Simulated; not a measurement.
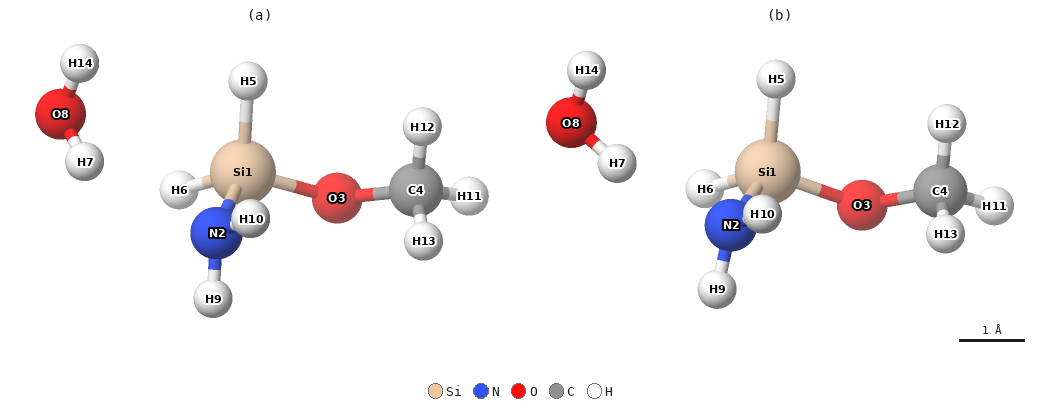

The structure of CH₉NO₂Si before (left) and after (right) a relaxation, at one scale.

A ball-and-stick model, seen from a free direction.

The run was meant to prepare an end point of a later path (reaction) calculation, from a guessed geometry; whether the relaxed structure still is that end point isn't judged here.

These are results of RKS PBE0-D4/6-31G*, not measurements.

Input file:
```yaml
crystal:
  periodic: [false, false, false]
  atoms:
    - { symbol: Si, position_ang: [-0.468565, 0.102071, 0.41651] }
    - { symbol: "N", position_ang: [0.416164, -1.339278, -0.163741] }
    - { symbol: O, position_ang: [-1.288605, 0.935887, -0.764214] }
    - { symbol: C, position_ang: [-0.625102, 1.502469, -1.865887] }
    - { symbol: H, position_ang: [0.609035, 0.979099, 0.956048] }
    - { symbol: H, position_ang: [-1.52659, -0.298287, 1.356646] }
    - { symbol: H, position_ang: [0.866366, -1.733958, 2.0716] }
    - { symbol: O, position_ang: [0.740202, -1.244678, 2.899587] }
    - { symbol: H, position_ang: [-0.134706, -2.055922, -0.622617] }
    - { symbol: H, position_ang: [1.25728, -1.163356, -0.700794] }
    - { symbol: H, position_ang: [-1.318486, 2.18042, -2.373113] }
    - { symbol: H, position_ang: [0.262815, 2.080057, -1.567934] }
    - { symbol: H, position_ang: [-0.310188, 0.734065, -2.585936] }
    - { symbol: H, position_ang: [1.520481, -0.678588, 2.943946] }
basis:
  gaussian: { orbitals: "6-31G*" }
hamiltonian:
  xc: pbe0
  dispersion: d4
relax:
  f_tol: 0.03
  max_steps: 50
```

Command:
```bash
dft run input.yaml --threads 2 --pin off --max-ram 3072MiB --backend cpu --events-out ev --progress --plain --runs-dir out
```

Summarise the run.

After 7 accepted moves (8 points after the start) the energy has fallen by 1.74 kcal/mol. Largest force component: 0.71 eV/Å at the start, 0.015 eV/Å at the end. The line search rejected the trial step at point 3 of the run, counted from 0. H14 moves most after the best rigid fit: 0.35 Å. By element the largest moves are H 0.35 Å, O 0.33 Å, N 0.19 Å, Si 0.11 Å, C 0.07 Å. Near-neighbour distances that change, for instance: Si1–N2 1.788 → 1.746 Å, H7–O8 0.970 → 0.977 Å. Bond angles that change, for instance: N2–Si1–H6 110.1° → 107.8°. Cost: 48 s on 2 threads of Arm Neoverse N1, on a shared host, peak memory 0.2 GiB.

Limits of the set-up: the start holds two separate molecules, 2.3 Å apart at their closest, whose relative position is a soft coordinate.
